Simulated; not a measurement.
# Structure: Puckered SnS monolayer

Puckered SnS monolayer; a = 4.380 Å and b = 4.056 Å in the plane. This is the relaxed structure, by PBE with D3(BJ) dispersion.

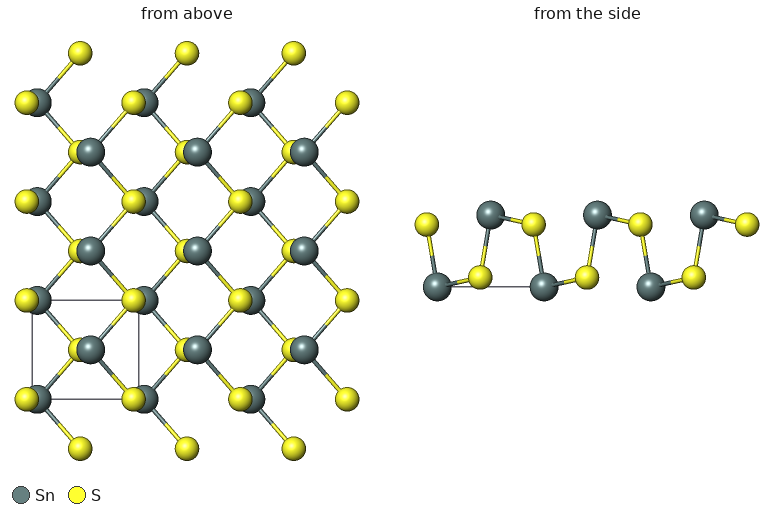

From bottom to top the planes hold Sn, S, S, Sn, and the layer measures 2.95 Å from the lowest to the highest nuclei. Around each Sn lie three S, 2.60–2.71 Å away.

The run (cell relaxation, PBE-D3(BJ), SnS, 4 atoms, k-mesh 8×8×1, cutoff 420 eV) took 47 s on 4 threads of Intel Xeon Platinum 8488C (Sapphire Rapids), shared host.
